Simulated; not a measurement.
# Run report: Al²⁺, atomic calculation

The Al²⁺ ion in the configuration [Ne] 3p1 (high spin). Computed at this level: non-relativistic Kohn-Sham, PBE, spin-polarised, spherical densities, point nucleus (the in-house radial solver).

**Input file**
```
Z 13
configuration [Ne] 3p1
relativity non-relativistic
functional pbe,pbe
spin polarised
nucleus point
```

Energies in input and log are in hartree, lengths in bohr.

Hardware: 1 thread of Arm Neoverse V2, 23 GiB of memory available, shared host.

Launched within a batch (the task file carries these settings):
```bash
python <driver script> task.json out
```

**Output**
```
1s      1   1.0000         -56.23686668
2s      1   1.0000          -4.77030040
2p      1   3.0000          -3.37316429
3p      1   1.0000          -0.68013290
1s      2   1.0000         -56.23345885
2s      2   1.0000          -4.76419473
2p      2   3.0000          -3.36568317
3p      2   0.0000          -0.58696694
Etot -241.08228254633448
Ekin 240.72906601250884
Encl -567.2783757324538
Eh 103.3771350800811
Exc -17.91010790647061
err 1.6431590565868885e-09
it 15
```

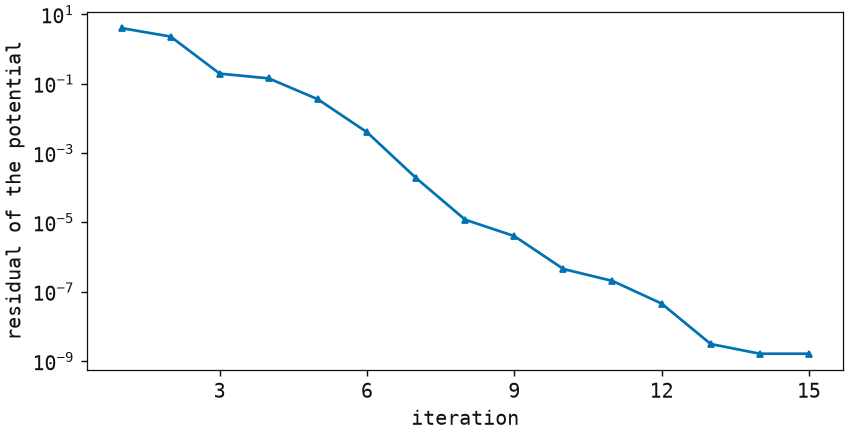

*Convergence: residual of the potential against the iteration.*

The residual falls almost steadily, with no more than small rises or pauses. It goes from 4.0 to 1.6×10⁻⁹ in 15 steps.

**Orbitals**

| orbital | occupation | energy (eV) | ⟨r⟩ (bohr) | outer maximum (bohr) |
| --- | --- | --- | --- | --- |
| 1s up | 1 | −1530.3 | 0.1205 | 0.0787 |
| 1s down | 1 | −1530.2 | 0.1205 | 0.0787 |
| 2s up | 1 | −129.806 | 0.6265 | 0.498 |
| 2s down | 1 | −129.640 | 0.6259 | 0.498 |
| 2p up | 3 | −91.788 | 0.6010 | 0.428 |
| 2p down | 3 | −91.585 | 0.6001 | 0.429 |
| 3p up | 1 | −18.507 | 2.524 | 2.20 |

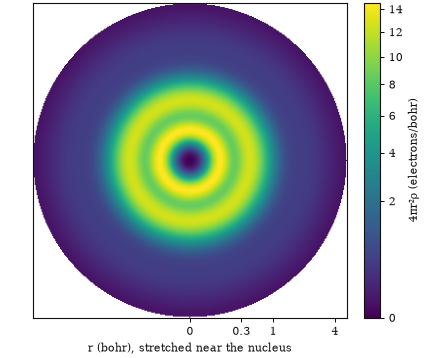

*The radial density 4πr²ρ as a disc about the nucleus, with the radius drawn as r to the power 0.4.*

There are 2 maxima, at r = 0.0812 and 0.450 bohr, parted by a minimum at 0.215 bohr, inside which lie 2.2 electrons. The configuration has 3 principal shells, so not every shell has a maximum of its own.

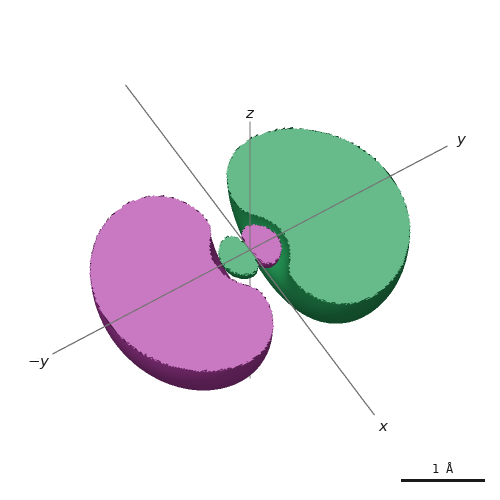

*One occupied orbital of up spin is shown. The surface of constant |ψ| that holds about 80 % of the electron is drawn, green where ψ is positive and pink where it is negative, with the half in front of the xy plane cut away and the cut face painted. The radial function comes from the spherical calculation and is multiplied by a real spherical harmonic; the overall sign is chosen so that the largest lobe of P(r) is positive.*

It is 3p(y) of up spin. It has the nodal plane xz and 1 radial node, at r = 0.798 bohr. The outermost maximum of P² lies at 2.20 bohr, ⟨r⟩ = 2.52 bohr, 90 % of the charge lies within 3.79 bohr, and the eigenvalue is −18.5 eV, with 1 electron in the shell for this spin.

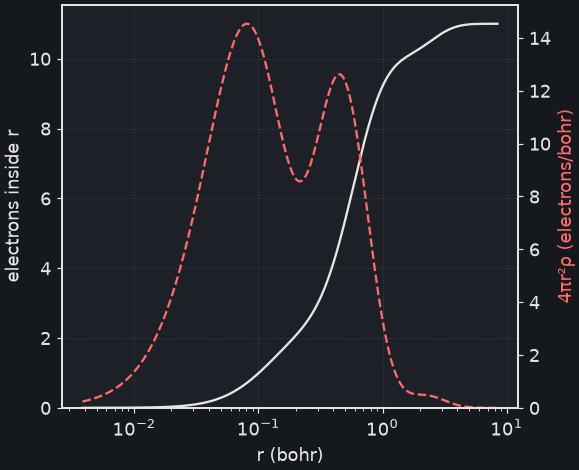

*The number of electrons inside radius r (solid) and the radial density 4πr²ρ (dashed).*

The count levels off at 11 electrons. Half of them lie within 0.510 bohr, 90 % within 1.37 bohr and 99 % within 3.72 bohr. The radial density has a minimum at 0.215 bohr, where the count stands at 2.2; this parts the shells that the density resolves.

**Summary**

```
                       quantity                value
                        outcome            converged
                   total energy  −241.082283 hartree
                 kinetic energy   240.729066 hartree
        electron–nucleus energy  −567.278376 hartree
                 Hartree energy   103.377135 hartree
    exchange–correlation energy   −17.910108 hartree
radius at density 0.001 e/bohr³            3.64 bohr
                 SCF iterations                   15
```

Run time: the run behind this took 0.08 s (wall time) on one thread of Arm Neoverse V2. The machine was shared with other jobs.
